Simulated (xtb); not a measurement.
# GFN1-xTB run of C2H3AlClFO (SMILES FC1(Cl)[CH2][AlH][O]1)

Wanted: a geometry optimisation of C2H3AlClFO. 

Program for the calculation: xtb 6.7.1 later snapshot.

2 further runs of the same task are left out: 2 set aside as unsound or not needed.

### Step 1. The structure to begin with

C2H3AlClFO has 9 atoms, charge 0, and is taken as a singlet. SMILES: `FC1(Cl)[CH2][AlH][O]1`. All atoms were displaced at random from a relaxed shape. The run starts from this shape.

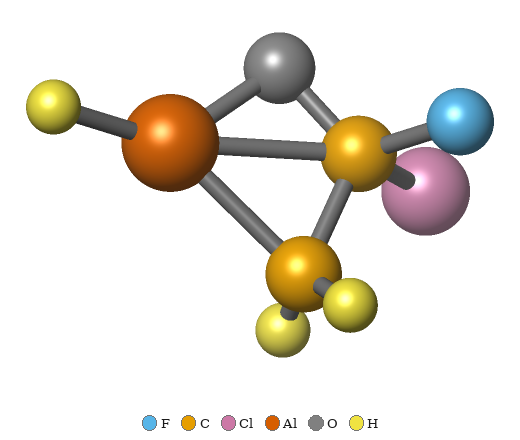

Viewed from a chosen angle; fluorine blue, carbon amber, chlorine pink, aluminium orange, oxygen grey, hydrogen yellow.

### Step 2. A geometry optimisation at GFN1-xTB

Contents of coord:

```
$coord
      1.737092945540     -2.203080510611      2.511956245681  f
      1.550482490733     -0.371255594444      0.385145081460  c
      4.157284090609     -0.870256674913     -1.470981712670  cl
     -0.985057536984     -1.357257994490     -1.008679113541  c
     -1.600087801504      2.254726725597      0.221305826455  al
      1.428406183082      1.949724929083      1.088236583388  o
     -1.901801474562     -3.037186724760     -0.210628873851  h
     -0.667281191867     -1.207289329240     -2.789179068164  h
     -3.971278348162      3.920482509932      1.080564295322  h
$end
```

Started as:

```bash
$ xtb coord -o lax --gfn 1 > xtb.out 2> xtb.err
```

The log of the run:

```text
* xtb version 6.7.1
[...]
          :  # basis functions                  42          :
[...]
          :  # electrons                        34          :
[...]
          :  Hamiltonian                  GFN1-xTB          :
[...]
          :  net charge                          0          :
          :  unpaired electrons                  0          :
[...]
   *** convergence criteria satisfied after 10 iterations ***
[...]
   *** GEOMETRY OPTIMIZATION CONVERGED AFTER 8 ITERATIONS ***
[...]
   *** convergence criteria satisfied after 3 iterations ***
[...]
         ::                     SUMMARY                     ::
         :::::::::::::::::::::::::::::::::::::::::::::::::::::
         :: total energy             -21.263410242942 Eh    ::
         :: gradient norm              0.001167647692 Eh/a0 ::
         :: HOMO-LUMO gap              4.787795292414 eV    ::
         ::.................................................::
         :: SCC energy               -21.349326029929 Eh    ::
         :: -> electrostatic           0.077541622602 Eh    ::
         :: repulsion energy           0.089076879063 Eh    ::
         :: dispersion energy         -0.003161092076 Eh    ::
         :: halogen bond corr.         0.000000000000 Eh    ::
         :: add. restraining           0.000000000000 Eh    ::
         :: total charge               0.000000000000 e     ::
         :::::::::::::::::::::::::::::::::::::::::::::::::::::
[...]
        17        2.0000           -0.4453014             -12.1173 (HOMO)
        18                         -0.2693531              -7.3295 (LUMO)
[...]
     #   Z sym  total        # sym  WBO       # sym  WBO       # sym  WBO
 ---------------------------------------------------------------------------
     1   9      1.062 --     2      0.878
     2   6      3.827 --     6      1.037     4      0.964     3      0.902
                             1      0.878
     3  17      1.098 --     2      0.902
     4   6      3.955 --     2      0.964     7      0.942     8      0.939
                             5      0.900     9      0.127
     5  13      2.958 --     6      0.934     4      0.900     9      0.837
     6   8      2.118 --     2      1.037     5      0.934
     7   1      0.999 --     4      0.942
     8   1      1.008 --     4      0.939
     9   1      1.001 --     5      0.837     4      0.127
 ---------------------------------------------------------------------------
[...]
          | TOTAL ENERGY              -21.263410242942 Eh   |
          | GRADIENT NORM               0.001167647692 Eh/α |
          | HOMO-LUMO GAP               4.787795292414 eV   |
           -------------------------------------------------
[...]
```

Standard error:

```text
normal termination of xtb
```

It took 0.074 s on 1 thread of Arm Neoverse V2, shared host.

Step by step:

| step | energy from the first frame kept (eV) |
| --- | --- |
| 0 | 0.0000 |
| 1 | -0.8605 |
| 2 | -1.1269 |
| 3 | -1.1713 |
| 4 | -1.1776 |
| 5 | -1.1791 |
| 6 | -1.1797 |
| 7 | -1.1799 |

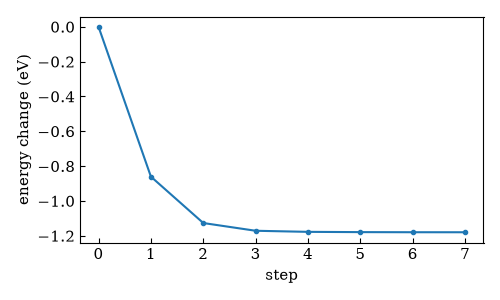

Energy along the run.

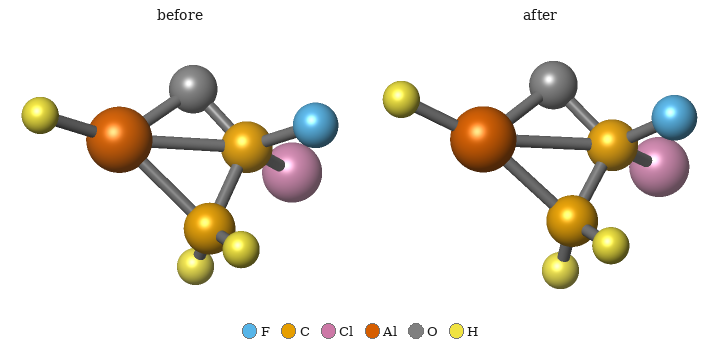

Before and after, at one scale.

After the run. Bond lengths: F1–C2 1.374 Å, C2–Cl3 1.769 Å, C2–C4 1.538 Å, C4–Al5 1.964 Å, C2–O6 1.364 Å, Al5–O6 1.761 Å, C4–H7 1.093 Å, C4–H8 1.094 Å, Al5–H9 1.531 Å. Some angles: F1–C2–Cl3 106.3°, F1–C2–C4 107.6°, F1–C2–O6 109.1°, Cl3–C2–C4 114.1°, Cl3–C2–O6 111.6°, C4–C2–O6 108.1°, C2–C4–Al5 80.0°, C4–Al5–O6 78.0°, C2–O6–Al5 92.6°, C2–C4–H7 111.8°.

### Step 3. Outcome

At GFN1-xTB:

```
               quantity         value
total energy at the end  -21.26341 Eh
          dipole moment        5.10 D
            HOMO energy     -12.12 eV
            LUMO energy      -7.33 eV
          HOMO–LUMO gap       4.79 eV
      dispersion energy  -8.30 kJ/mol
```

At the final geometry: Bond lengths: F1–C2 1.374 Å, C2–Cl3 1.769 Å, C2–C4 1.538 Å, C4–Al5 1.964 Å, C2–O6 1.364 Å, Al5–O6 1.761 Å, C4–H7 1.093 Å, C4–H8 1.094 Å, Al5–H9 1.531 Å. Some angles: F1–C2–Cl3 106.3°, F1–C2–C4 107.6°, F1–C2–O6 109.1°, Cl3–C2–C4 114.1°, Cl3–C2–O6 111.6°, C4–C2–O6 108.1°, C2–C4–Al5 80.0°, C4–Al5–O6 78.0°, C2–O6–Al5 92.6°, C2–C4–H7 111.8°. The optimisation took 8 steps and changed the energy by -1.180 eV.
